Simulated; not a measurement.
## Geometry relaxation, with input and output: Ti2O3 (part 1 of 3)

Ti2O3 (P3m1, 5 atoms in the cell), computed with DFT PBE, scalar-relativistic, plane waves, PAW, spin-polarised.

The structure was made by a generator, so it may or may not be a known phase.

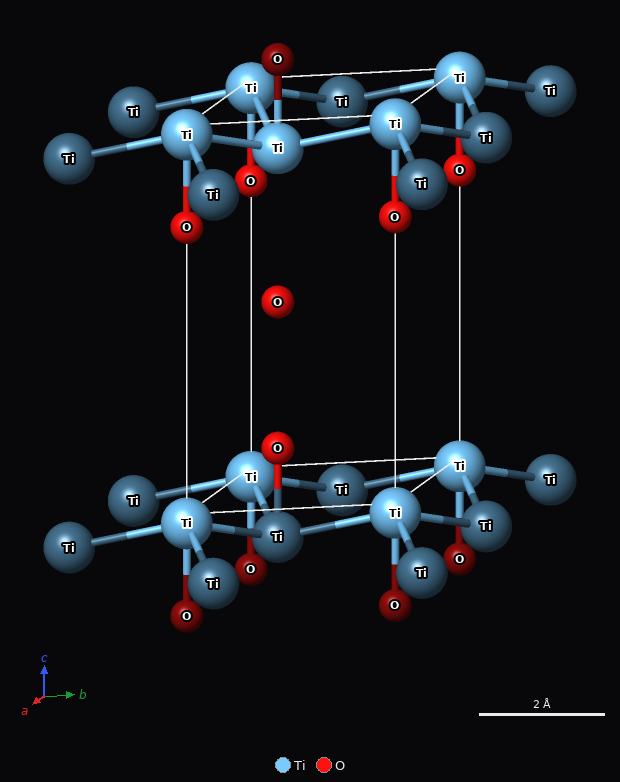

*The starting structure (ball-and-stick view of the cell of the calculation, seen slightly off an axis; neighbours outside the cell are drawn fainter).*

## The input
```yaml
crystal:
  lattice:
    - [3.43128476, 0.0, 0.0]
    - [-1.71564238, 2.97157977, 0.0]
    - [0.0, 0.0, 6.41651999]
  atoms:
    - { symbol: Ti, position: [0.0, 0.0, 0.97551031], spin: 1.0 }
    - { symbol: Ti, position: [0.66666667, 0.33333333, 0.89153447], spin: -1.0 }
    - { symbol: O, position: [0.66666667, 0.33333333, 0.4961136] }
    - { symbol: O, position: [0.0, 0.0, 0.73719866] }
    - { symbol: O, position: [0.66666667, 0.33333333, 0.11992932] }
basis:
  ecutwfc: 420
kpoints:
  mp_grid: { grid: [6, 6, 4] }
hamiltonian:
  xc: pbe
scf:
  occupations: { method: gaussian, width: 0.1 }
  lower_state_search: "off"
output:
  forces: true
  stress: true
  eigenvalues: true
  populations: true
magnetization:
  spin_polarized: true
relax:
  adjacent_minimum: "off"
  f_tol: 0.04
  max_steps: 70
  cell: { stress_tol: 0.4 }
```

Hardware: 1 thread of AMD EPYC (Zen 5), 192 GiB of memory available, shared host.

Command:
```bash
dft run input.yaml --threads 1 --pin off --max-ram 2560MiB --backend cpu --events-out ev --progress --plain --runs-dir out
```

## Output
```
Engine: dft, x86_64-unknown-linux-gnu
Pseudopotentials: kind: paw
Pseudopotential: Ti, paw, valence charge 12, recommended cutoff 420 eV (normal), Ti.paw
Pseudopotential: O, paw, valence charge 6, recommended cutoff 420 eV (normal), O.paw
Functional definition: PBE
  parameter kappa = 0.804
  parameter beta = 0.06672455060314922
  exchange = pbe_x(kappa = kappa, mu = beta*pi^2/3)
  correlation = pbe_c(beta = beta)
Crystal: 5 atoms, lattice volume = 65.425 Å³
Basis set: ecut = 420 eV, 1305 PW (Γ), exchange–correlation on 48×48×90 points (8 copies of the dense FFT grid, shifted against one another)
Bands: 27, of which v1, the nominal top of the filled ones, is band 21 counted from 1 (20 counted from 0)
Symmetry: 6 space group operations
Space group: P3m1 (ITA 156), of the structure as read, at distance tolerance 4.0e-5 Å
Magnetic group: BNS 156.49 (UNI 1279), of the structure as read, at distance tolerance 4.0e-5 Å
k-points: 24 of 144 (time reversal used)
Non-local potential: Ti, projectors of the file, l = 0: 3, l = 1: 2, l = 2: 3, l = 3: 1
Non-local potential: O, projectors of the file, l = 0: 2, l = 1: 2, l = 2: 1
PAW form: soft (Blöchl's): semilocal exchange-correlation on the pseudo side does not see the compensation charge
PAW one-centre angular grid: Ti, 590 points (default); XC on 64 Gauss nodes
PAW one-centre angular grid: O, 110 points (default); XC on 64 Gauss nodes
Initial density: superposition of atomic densities (chi_scale 0.1, normalization cell, long waves 1 % of neutral atoms (reshape's long-wave potential 1.01 eV rms, cloud 2.26 Å wide))
Starting moments: Σ|m| = 2 μB on 2 of 5 sites
Starting magnetic order: compensated ferrimagnet; no operation exchanges its spin sublattices
Initial wavefunctions: pseudopotential atomic-orbital guess
Functional: x = pbe(κ = 0.804, μ = 0.2195149727645171), c = pbe(β = 0.06672455060314922)
SCF iter   1: F=—  HF=-6746.770687 eV  |F-HF|=—  |Δ(HF+E_count)|=         —  Δρ=2.63e-1 (↑2.61e-1 ↓2.63e-1)  dr2=4.74e2  dr2_m=5.86e-1  M=-0.072 μB ∫|m|=0.684 μB  β_m=0.30  ethr=3.10e-3  ⟨swp⟩=7.2  Hψ=6570  notcnv=0
preconditioner: auto → Kerker (q_TF=auto, 2.534 Å⁻¹)  [metal: Δε(μ)=0.072 eV  Ē_g=8.954 eV  σ=0.100 eV  W_gap=0.37  n_scr=22 (ndim 8)  ℏωp=23.4 eV  f_vac=0.111  D(μ)=5.22/eV (n_scr^D=66)]
spin=Collinear: Kerker preconditioning applied to the charge; magnetization (m = ρ↑ − ρ↓) channel mixes plain (no charge-response kernel on spin).
SCF iter   2: F=—  HF=-6696.454170 eV  |F-HF|=—  |Δ(HF+E_count)|=    5.03e1  Δρ=8.65e-2 (↑8.65e-2 ↓8.15e-2)  dr2=5.51e1  dr2_m=4.16e-1  M=0.020 μB ∫|m|=0.561 μB  β_m=0.30  ethr=3.10e-3  ⟨swp⟩=4.2  Hψ=3979  notcnv=0  defer=54
SCF iter   3: F=—  HF=-6695.060378 eV  |F-HF|=—  |Δ(HF+E_count)|=    1.39e0  Δρ=1.31e-1 (↑1.31e-1 ↓1.31e-1)  dr2=4.45e1  dr2_m=3.91e-1  M=0.009 μB ∫|m|=0.218 μB  β_m=0.30  ethr=3.10e-3  ⟨swp⟩=3.8  Hψ=2759  notcnv=0  defer=6
SCF iter   4: F=—  HF=-6696.654413 eV  |F-HF|=—  |Δ(HF+E_count)|=    1.59e0  Δρ=1.34e-1 (↑1.32e-1 ↓1.34e-1)  dr2=1.57e2  dr2_m=1.24e-1  M=0.118 μB ∫|m|=0.384 μB  β_m=0.30  ethr=3.10e-3  ⟨swp⟩=4.8  Hψ=3387  notcnv=0  defer=76
SCF iter   5: F=—  HF=-6691.106161 eV  |F-HF|=—  |Δ(HF+E_count)|=    5.55e0  Δρ=8.09e-2 (↑8.09e-2 ↓7.91e-2)  dr2=2.90e1  dr2_m=1.32e-1  M=0.011 μB ∫|m|=0.149 μB  β_m=0.30  ethr=3.10e-3  ⟨swp⟩=3.8  Hψ=3080  notcnv=0  defer=17
SCF iter   6: F=—  HF=-6689.812175 eV  |F-HF|=—  |Δ(HF+E_count)|=    1.29e0  Δρ=4.00e-2 (↑3.86e-2 ↓4.00e-2)  dr2=9.09e0  dr2_m=5.15e-2  M=0.082 μB ∫|m|=0.262 μB  β_m=0.30  ethr=3.10e-3  ⟨swp⟩=2.6  Hψ=2482  notcnv=0  defer=67
SCF iter   7: F=—  HF=-6691.932455 eV  |F-HF|=—  |Δ(HF+E_count)|=    2.12e0  Δρ=7.61e-2 (↑7.25e-2 ↓7.61e-2)  dr2=3.48e1  dr2_m=4.69e-2  M=0.000 μB ∫|m|=0.083 μB  β_m=0.30  ethr=3.10e-3  ⟨swp⟩=3.2  Hψ=2510  notcnv=0  defer=33
SCF iter   8: F=—  HF=-6689.594785 eV  |F-HF|=—  |Δ(HF+E_count)|=    2.34e0  Δρ=2.70e-2 (↑2.15e-2 ↓2.70e-2)  dr2=1.68e0  dr2_m=2.54e-2  M=0.144 μB ∫|m|=0.227 μB  β_m=0.30  ethr=3.10e-3  ⟨swp⟩=2.4  Hψ=2266  notcnv=0  defer=72
SCF iter   9: F=—  HF=-6689.545471 eV  |F-HF|=—  |Δ(HF+E_count)|=   4.93e-2  Δρ=1.28e-2 (↑1.28e-2 ↓1.06e-2)  dr2=9.63e-2  dr2_m=5.92e-2  M=0.281 μB ∫|m|=0.356 μB  β_m=0.30  ethr=3.10e-3  ⟨swp⟩=2.3  Hψ=1903  notcnv=0  defer=39
SCF iter  10: F=—  HF=-6689.568725 eV  |F-HF|=—  |Δ(HF+E_count)|=   2.33e-2  Δρ=2.50e-2 (↑1.45e-2 ↓2.50e-2)  dr2=2.58e-1  dr2_m=2.20e-1  M=0.588 μB ∫|m|=0.672 μB  β_m=0.30  ethr=2.29e-4  ⟨swp⟩=2.0  Hψ=1895  notcnv=0  defer=39
Mixer restart at iter 10: flushing history
spin-set hold released at iteration 10 (site moments contracting): the magnetisation degrees of freedom join the quasi-Newton model from the next iteration; the mixer history was flushed
SCF iter  11: F=—  HF=-6689.668206 eV  |F-HF|=—  |Δ(HF+E_count)|=   9.95e-2  Δρ=3.71e-2 (↑3.71e-2 ↓1.06e-2)  dr2=1.40e0  dr2_m=3.07e-1  M=0.708 μB ∫|m|=0.920 μB  β_m=0.41  ethr=2.29e-4  ⟨swp⟩=2.0  Hψ=1792  notcnv=0  defer=39  recentre
SCF iter  12: F=—  HF=-6689.754501 eV  |F-HF|=—  |Δ(HF+E_count)|=   8.63e-2  Δρ=4.99e-2 (↑2.57e-2 ↓4.99e-2)  dr2=1.35e0  dr2_m=8.21e-1  M=1.291 μB ∫|m|=1.428 μB  β_m=0.71  ethr=2.29e-4  ⟨swp⟩=2.1  Hψ=2187  notcnv=0  defer=46
SCF iter  13: F=—  HF=-6689.777351 eV  |F-HF|=—  |Δ(HF+E_count)|=   2.28e-2  Δρ=4.34e-2 (↑2.87e-2 ↓4.34e-2)  dr2=5.82e-1  dr2_m=7.63e-1  M=1.297 μB ∫|m|=1.454 μB  β_m=0.62  ethr=2.29e-4  ⟨swp⟩=1.5  Hψ=1356  notcnv=0  defer=46
SCF iter  14: F=—  HF=-6689.698681 eV  |F-HF|=—  |Δ(HF+E_count)|=   7.87e-2  Δρ=3.82e-2 (↑3.82e-2 ↓8.13e-3)  dr2=2.05e0  dr2_m=2.43e-1  M=0.673 μB ∫|m|=0.866 μB  β_m=0.91  ethr=2.29e-4  ⟨swp⟩=2.2  Hψ=1765  notcnv=0  defer=46
SCF iter  15: F=—  HF=-6689.621169 eV  |F-HF|=—  |Δ(HF+E_count)|=   7.75e-2  Δρ=3.17e-2 (↑3.17e-2 ↓1.36e-2)  dr2=5.91e-1  dr2_m=2.93e-1  M=0.702 μB ∫|m|=0.794 μB  β_m=0.35  ethr=2.29e-4  ⟨swp⟩=2.0  Hψ=1894  notcnv=0  defer=42
SCF iter  16: F=—  HF=-6689.596552 eV  |F-HF|=—  |Δ(HF+E_count)|=   2.46e-2  Δρ=2.46e-2 (↑2.46e-2 ↓9.80e-3)  dr2=1.58e0  dr2_m=4.33e-2  M=0.287 μB ∫|m|=0.299 μB  β_m=0.58  ethr=2.29e-4  ⟨swp⟩=2.0  Hψ=1473  notcnv=0  defer=42
SCF iter  17: F=—  HF=-6689.639529 eV  |F-HF|=—  |Δ(HF+E_count)|=   4.30e-2  Δρ=3.31e-2 (↑3.31e-2 ↓2.30e-2)  dr2=2.26e-1  dr2_m=4.65e-1  M=-0.763 μB ∫|m|=1.045 μB  β_m=0.68  ethr=2.29e-4  ⟨swp⟩=1.6  Hψ=1641  notcnv=0  defer=43
SCF iter  18: F=—  HF=-6689.590834 eV  |F-HF|=—  |Δ(HF+E_count)|=   4.87e-2  Δρ=2.15e-2 (↑2.15e-2 ↓1.27e-2)  dr2=1.46e-1  dr2_m=1.71e-1  M=-0.403 μB ∫|m|=0.591 μB  β_m=0.84  ethr=2.29e-4  ⟨swp⟩=1.1  Hψ=1503  notcnv=0  defer=43
SCF iter  19: F=—  HF=-6689.579208 eV  |F-HF|=—  |Δ(HF+E_count)|=   1.16e-2  Δρ=9.78e-3 (↑9.78e-3 ↓5.97e-3)  dr2=1.06e-1  dr2_m=2.95e-2  M=-0.028 μB ∫|m|=0.316 μB  β_m=0.22  ethr=2.29e-4  ⟨swp⟩=1.0  Hψ=1402  notcnv=0  defer=41
SCF iter  20: F=—  HF=-6689.620107 eV  |F-HF|=—  |Δ(HF+E_count)|=   4.09e-2  Δρ=1.74e-2 (↑1.68e-2 ↓1.74e-2)  dr2=4.98e-3  dr2_m=1.74e-1  M=-0.310 μB ∫|m|=0.669 μB  β_m=0.96  ethr=2.29e-4  ⟨swp⟩=2.0  Hψ=1681  notcnv=0  defer=40
SCF iter  21: F=—  HF=-6689.606969 eV  |F-HF|=—  |Δ(HF+E_count)|=   1.31e-2  Δρ=1.20e-2 (↑1.20e-2 ↓8.94e-3)  dr2=1.63e-1  dr2_m=5.01e-2  M=-0.039 μB ∫|m|=0.483 μB  β_m=0.96  ethr=1.19e-5  ⟨swp⟩=2.5  Hψ=2212  notcnv=0  defer=42
SCF iter  22: F=—  HF=-6689.630616 eV  |F-HF|=—  |Δ(HF+E_count)|=   2.36e-2  Δρ=1.28e-2 (↑1.28e-2 ↓1.03e-2)  dr2=3.59e-1  dr2_m=4.31e-2  M=0.048 μB ∫|m|=0.680 μB  β_m=0.98  ethr=1.19e-5  ⟨swp⟩=3.2  Hψ=2654  notcnv=0  defer=43
SCF iter  23: F=—  HF=-6689.607323 eV  |F-HF|=—  |Δ(HF+E_count)|=   2.33e-2  Δρ=4.48e-3 (↑4.48e-3 ↓2.63e-3)  dr2=2.17e-2  dr2_m=3.99e-3  M=0.153 μB ∫|m|=0.466 μB  β_m=0.12  ethr=1.19e-5  ⟨swp⟩=2.2  Hψ=2143  notcnv=0  defer=42
SCF iter  24: F=—  HF=-6689.621623 eV  |F-HF|=—  |Δ(HF+E_count)|=   1.43e-2  Δρ=7.39e-3 (↑2.49e-3 ↓7.39e-3)  dr2=2.37e-2  dr2_m=1.14e-2  M=0.147 μB ∫|m|=0.691 μB  β_m=0.29  ethr=1.19e-5  ⟨swp⟩=2.7  Hψ=1877  notcnv=0  defer=41
SCF iter  25: F=—  HF=-6689.641773 eV  |F-HF|=—  |Δ(HF+E_count)|=   2.01e-2  Δρ=8.51e-3 (↑5.12e-3 ↓8.51e-3)  dr2=9.27e-2  dr2_m=3.18e-3  M=0.243 μB ∫|m|=0.934 μB  β_m=0.51  ethr=1.19e-5  ⟨swp⟩=2.8  Hψ=2314  notcnv=0  defer=42  recentre
SCF iter  26: F=—  HF=-6689.639578 eV  |F-HF|=—  |Δ(HF+E_count)|=   2.19e-3  Δρ=8.42e-3 (↑3.84e-3 ↓8.42e-3)  dr2=5.78e-2  dr2_m=3.66e-3  M=0.234 μB ∫|m|=0.899 μB  β_m=0.74  ethr=1.19e-5  ⟨swp⟩=2.0  Hψ=1828  notcnv=0  defer=43
SCF iter  27: F=—  HF=-6689.629657 eV  |F-HF|=—  |Δ(HF+E_count)|=   9.92e-3  Δρ=6.42e-3 (↑9.55e-4 ↓6.42e-3)  dr2=1.79e-2  dr2_m=5.11e-3  M=0.209 μB ∫|m|=0.819 μB  β_m=0.87  ethr=1.19e-5  ⟨swp⟩=2.1  Hψ=1807  notcnv=0  defer=43
SCF iter  28: F=—  HF=-6689.630516 eV  |F-HF|=—  |Δ(HF+E_count)|=   8.59e-4  Δρ=2.98e-3 (↑1.31e-3 ↓2.98e-3)  dr2=2.87e-3  dr2_m=2.08e-3  M=0.175 μB ∫|m|=0.887 μB  β_m=0.10  ethr=1.19e-5  ⟨swp⟩=2.1  Hψ=1858  notcnv=0  defer=43
SCF iter  29: F=—  HF=-6689.631842 eV  |F-HF|=—  |Δ(HF+E_count)|=   1.33e-3  Δρ=1.81e-3 (↑1.78e-3 ↓1.81e-3)  dr2=1.31e-3  dr2_m=1.64e-3  M=0.162 μB ∫|m|=0.934 μB  β_m=0.74  ethr=6.83e-6  ⟨swp⟩=1.7  Hψ=1616  notcnv=0  defer=44
SCF iter  30: F=—  HF=-6689.630121 eV  |F-HF|=—  |Δ(HF+E_count)|=   1.72e-3  Δρ=3.33e-3 (↑1.37e-3 ↓3.33e-3)  dr2=6.62e-3  dr2_m=2.46e-3  M=0.100 μB ∫|m|=1.155 μB  β_m=0.77  ethr=3.12e-6  ⟨swp⟩=2.9  Hψ=2673  notcnv=0  defer=44  recentre
SCF iter  31: F=—  HF=-6689.632636 eV  |F-HF|=—  |Δ(HF+E_count)|=   2.51e-3  Δρ=9.43e-4 (↑5.53e-4 ↓9.43e-4)  dr2=1.95e-4  dr2_m=3.05e-4  M=0.112 μB ∫|m|=0.992 μB  β_m=0.89  ethr=3.12e-6  ⟨swp⟩=2.8  Hψ=2700  notcnv=0  defer=44
SCF iter  32: F=—  HF=-6689.633226 eV  |F-HF|=—  |Δ(HF+E_count)|=   5.90e-4  Δρ=8.16e-4 (↑3.73e-4 ↓8.16e-4)  dr2=1.01e-3  dr2_m=1.41e-4  M=0.045 μB ∫|m|=1.069 μB  β_m=0.94  ethr=4.64e-7  ⟨swp⟩=2.8  Hψ=2444  notcnv=0  defer=44
SCF iter  33: F=—  HF=-6689.633387 eV  |F-HF|=—  |Δ(HF+E_count)|=   1.62e-4  Δρ=1.85e-3 (↑1.85e-3 ↓8.82e-4)  dr2=2.01e-3  dr2_m=1.03e-3  M=0.008 μB ∫|m|=1.085 μB  β_m=0.97  ethr=4.64e-7  ⟨swp⟩=2.1  Hψ=1868  notcnv=0  defer=43  recentre
SCF iter  34: F=—  HF=-6689.633343 eV  |F-HF|=—  |Δ(HF+E_count)|=   4.43e-5  Δρ=1.31e-3 (↑1.31e-3 ↓1.27e-3)  dr2=2.51e-5  dr2_m=9.90e-4  M=0.019 μB ∫|m|=1.067 μB  β_m=0.72  ethr=4.64e-7  ⟨swp⟩=2.1  Hψ=1721  notcnv=0  defer=43
SCF iter  35: F=—  HF=-6689.633252 eV  |F-HF|=—  |Δ(HF+E_count)|=   9.14e-5  Δρ=7.28e-4 (↑7.28e-4 ↓5.89e-4)  dr2=4.04e-5  dr2_m=2.54e-4  M=0.028 μB ∫|m|=1.078 μB  β_m=0.86  ethr=5.98e-8  ⟨swp⟩=2.4  Hψ=2289  notcnv=0  defer=43
SCF iter  36: F=—  HF=-6689.633226 eV  |F-HF|=—  |Δ(HF+E_count)|=   2.56e-5  Δρ=4.12e-4 (↑4.12e-4 ↓1.51e-4)  dr2=2.83e-4  dr2_m=3.24e-5  M=0.033 μB ∫|m|=1.084 μB  β_m=0.93  ethr=5.98e-8  ⟨swp⟩=2.0  Hψ=2145  notcnv=0  defer=43
SCF iter  37: F=—  HF=-6689.633221 eV  |F-HF|=—  |Δ(HF+E_count)|=   4.93e-6  Δρ=8.24e-5 (↑6.41e-5 ↓8.24e-5)  dr2=1.07e-5  dr2_m=1.45e-6  M=0.040 μB ∫|m|=1.086 μB  β_m=0.86  ethr=5.98e-8  ⟨swp⟩=2.2  Hψ=1678  notcnv=0  defer=43
SCF iter  38: F=—  HF=-6689.632973 eV  |F-HF|=—  |Δ(HF+E_count)|=   2.49e-4  Δρ=9.57e-5 (↑9.57e-5 ↓6.48e-5)  dr2=3.80e-5  dr2_m=2.21e-7  M=0.036 μB ∫|m|=1.089 μB  β_m=0.86  ethr=2.54e-8  ⟨swp⟩=2.0  Hψ=2145  notcnv=0  defer=43
SCF iter  39: F=—  HF=-6689.632972 eV  |F-HF|=—  |Δ(HF+E_count)|=   3.18e-7  Δρ=4.19e-5 (↑4.19e-5 ↓4.12e-5)  dr2=1.75e-6  dr2_m=8.62e-7  M=0.037 μB ∫|m|=1.089 μB  β_m=0.93  ethr=2.54e-8  ⟨swp⟩=1.8  Hψ=1307  notcnv=0  defer=43
SCF iter  40: F=—  HF=-6689.632973 eV  |F-HF|=—  |Δ(HF+E_count)|=   4.33e-7  Δρ=9.78e-5 (↑9.78e-5 ↓6.14e-5)  dr2=2.11e-6  dr2_m=3.73e-6  M=0.038 μB ∫|m|=1.089 μB  β_m=0.93  ethr=4.16e-9  ⟨swp⟩=2.0  Hψ=1472  notcnv=0  defer=43
SCF iter  41: F=—  HF=-6689.632973 eV  |F-HF|=—  |Δ(HF+E_count)|=   2.73e-7  Δρ=1.18e-4 (↑1.18e-4 ↓6.72e-5)  dr2=4.00e-6  dr2_m=5.01e-6  M=0.039 μB ∫|m|=1.089 μB  β_m=0.76  ethr=4.16e-9  ⟨swp⟩=1.0  Hψ=1250  notcnv=0  defer=43
SCF iter  42: F=—  HF=-6689.632975 eV  |F-HF|=—  |Δ(HF+E_count)|=   2.10e-6  Δρ=2.28e-4 (↑2.28e-4 ↓1.25e-4)  dr2=1.77e-5  dr2_m=1.84e-5  M=0.041 μB ∫|m|=1.089 μB  β_m=0.58  ethr=4.16e-9  ⟨swp⟩=2.0  Hψ=1435  notcnv=0  defer=43  recentre
SCF iter  43: F=—  HF=-6689.632972 eV  |F-HF|=—  |Δ(HF+E_count)|=   2.84e-6  Δρ=4.20e-5 (↑4.20e-5 ↓1.51e-5)  dr2=1.57e-6  dr2_m=4.50e-7  M=0.037 μB ∫|m|=1.089 μB  β_m=0.79  ethr=4.16e-9  ⟨swp⟩=2.0  Hψ=1656  notcnv=0  defer=43
SCF iter  44: F=—  HF=-6689.632972 eV  |F-HF|=—  |Δ(HF+E_count)|=   2.99e-8  Δρ=2.93e-5 (↑2.93e-5 ↓8.34e-6)  dr2=9.83e-7  dr2_m=1.94e-7  M=0.036 μB ∫|m|=1.089 μB  β_m=0.89  ethr=3.73e-9  ⟨swp⟩=1.0  Hψ=1250  notcnv=0  defer=43
iter 45 did not close the SCF: its close was put off for a magnetic moment that had not settled (scf_convergence_deferred on its scf_iter line)
SCF iter  45: F=-6689.632972 eV  HF=-6689.632972 eV  |F-HF|=3.15e-9  |Δ(HF+E_count)|=   1.14e-8  Δρ=1.28e-5 (↑1.28e-5 ↓1.20e-5)  dr2=5.37e-8  dr2_m=8.52e-8  M=0.035 μB ∫|m|=1.089 μB  β_m=0.95  ethr=2.38e-10  ⟨swp⟩=7.9  Hψ=5554  notcnv=0
SCF iter  46: F=—  HF=-6689.632972 eV  |F-HF|=—  |Δ(HF+E_count)|=   4.64e-8  Δρ=3.46e-5 (↑3.46e-5 ↓1.32e-5)  dr2=9.08e-7  dr2_m=3.22e-7  M=0.036 μB ∫|m|=1.089 μB  β_m=0.75  ethr=1.28e-10  ⟨swp⟩=2.0  Hψ=1789  notcnv=0  recentre
SCF iter  47: F=—  HF=-6689.632972 eV  |F-HF|=—  |Δ(HF+E_count)|=   6.21e-9  Δρ=3.13e-5 (↑3.13e-5 ↓1.57e-5)  dr2=3.68e-7  dr2_m=3.24e-7  M=0.035 μB ∫|m|=1.089 μB  β_m=0.65  ethr=1.28e-10  ⟨swp⟩=2.0  Hψ=1789  notcnv=0
iter 48 did not close the SCF: its close was put off for a magnetic moment that had not settled (scf_convergence_deferred on its scf_iter line)
SCF iter  48: F=-6689.632972 eV  HF=-6689.632972 eV  |F-HF|=1.57e-9  |Δ(HF+E_count)|=   5.05e-8  Δρ=3.40e-6 (↑3.39e-6 ↓3.40e-6)  dr2=1.95e-9  dr2_m=6.64e-9  M=0.036 μB ∫|m|=1.089 μB  β_m=0.39  ethr=1.28e-10  ⟨swp⟩=2.0  Hψ=3540  notcnv=0
SCF iter  49: F=-6689.632972 eV  HF=-6689.632972 eV  |F-HF|=8.73e-11  |Δ(HF+E_count)|=   1.05e-9  Δρ=8.03e-7 (↑7.36e-7 ↓8.03e-7)  dr2=2.48e-10  dr2_m=3.30e-10  M=0.036 μB ∫|m|=1.089 μB  ethr=4.65e-12  ⟨swp⟩=1.1  Hψ=3124  notcnv=0
```

Cost: the PBE cell relaxation behind this (5 atoms in its input) took 86 s of wall time on one thread of AMD EPYC 9R45 (Zen 5). The machine was shared, so the time is rough. The program was a development build.
